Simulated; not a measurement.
```
CELL_PARAMETERS angstrom
4.74136 0.00000 0.00000
0.00000 4.74136 0.00000
0.00000 0.00000 4.74136
ATOMIC_POSITIONS crystal
Co 0.00000 0.00000 0.00000
Si 0.50000 0.50000 0.50000
Ge 0.00000 0.50000 0.50000
Ge 0.50000 0.50000 0.00000
Ge 0.50000 0.00000 0.50000
```

Space group Pm-3m; a structure generated by program, which may or may not match a known phase; spin-polarised.

Theory: DFT PBE, scalar-relativistic, plane waves, PAW.

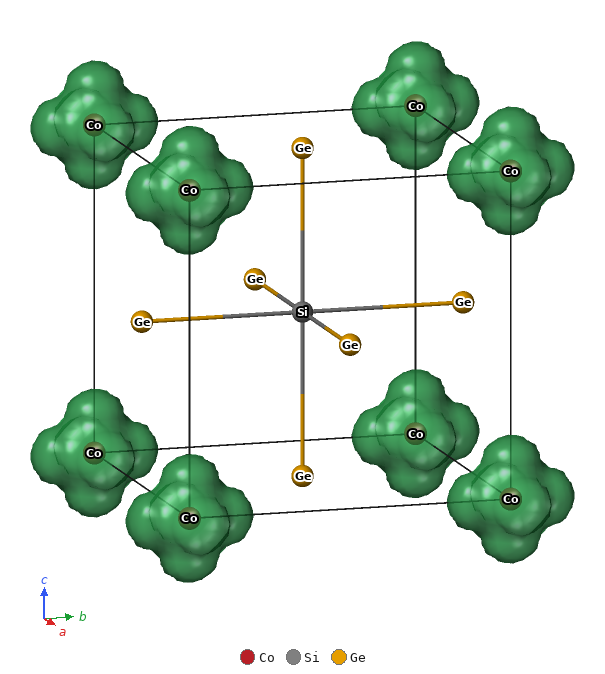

CoSiGe3. Isosurface of the spin density (up minus down) at +0.2 e/Å³ (green), seen slightly off an axis. Sticks mark near contacts.

Question: Where is the spin, and how is it ordered?

Answer: The largest spin moments sit on Co: +2.1 μB in one cell of 5 atoms: parallel main moments, as they must be, since the calculation's own cell holds one magnetic site. The cell of the calculation (5 atoms) carries 2.0 μB of net spin moment.

Time and hardware: the PBE cell relaxation behind this (5 atoms in its input) took 2.6 min of wall time on one thread of Intel Xeon at 2.5 GHz (Skylake/Cascade Lake), with a peak memory of 0.58 GiB. The host was shared, and the program was a development build.
